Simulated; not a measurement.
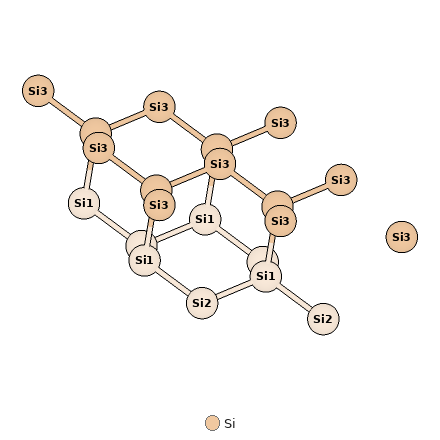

The system is a bilayer of two Si sheets of the honeycomb type (4 atoms in the cell); the picture shows the structure at the first grid point; the lower layer is drawn fainter. 
- The upper layer of a bilayer is slid over the lower one; relaxed at each slide: the heights of all atoms; the origin of the map has Si4 above Si1.
- Places are given modulo a cell vector. The map is drawn in real space over the plane of the slide.
- The grid has 6 × 6 points; 10 points were computed and 26 follow by symmetry.
- Energies are in J/m², from the lowest grid point.
- The relaxed layer distance jumps between some neighbouring points.
- Level of theory: DFT PBE+D3(BJ), scalar-relativistic, plane waves, PAW. Settings: cutoff 420 eV, k-mesh 9×9×1, gaussian smearing 0.1 eV, no spin polarisation.

Its coordinates:

```yaml
crystal:
  lattice:
    - [3.84753, 0.00000, 0.00000]
    - [-1.92376, 3.33205, 0.00000]
    - [0.00000, 0.00000, 18.44160]
  atoms:
    - { symbol: Si, position: [0.33334, 0.66668, 0.27965] }
    - { symbol: Si, position: [0.66668, 0.33334, 0.24401] }
    - { symbol: Si, position: [0.00000, 0.00001, 0.45077] }
    - { symbol: Si, position: [0.33334, 0.66668, 0.41513] }
```

Range: slide of the upper layer along the first cell vector from 0.000 to 0.833; slide of the upper layer along the second cell vector from 0.000 to 0.833.

**What will the energy surface look like?**

The lowest grid point is at (1/6, 2/6) of the cell vectors. The same energy is found at (1/6, 5/6) of the cell vectors; (4/6, 5/6) of the cell vectors. The highest grid point, (4/6, 2/6) of the cell vectors, lies 0.519 J/m² above the lowest. Facing atoms of the upper layer at the lowest point: Si above a bridge; at the highest: Si above a hollow. The relaxed distance between the facing planes is 2.16 Å at the lowest and 2.78 Å at the highest point.

```tsv
second ↓, first →	0/6	1/6	2/6	3/6	4/6	5/6
5/6	0.092	0.000	0.028	0.028	0.000	0.092
4/6	0.179	0.028	0.168	0.028	0.179	0.317
3/6	0.234	0.028	0.028	0.234	0.444	0.444
2/6	0.179	0.000	0.179	0.444	0.519	0.444
1/6	0.092	0.092	0.317	0.444	0.444	0.317
0/6	0.055	0.092	0.179	0.234	0.179	0.092
```

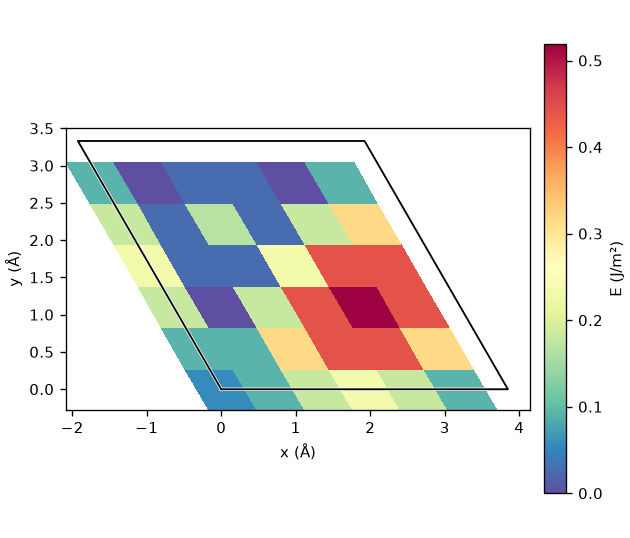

In the figure: one coloured cell a grid point, the outline of one cell of the plane.

The whole map (10 points run) took 8.2 min on 1 thread of Intel(R) Xeon(R) Platinum 8375C CPU @ 2.90GHz (Ice Lake) (shared host).

PAW datasets: the set soft_1.
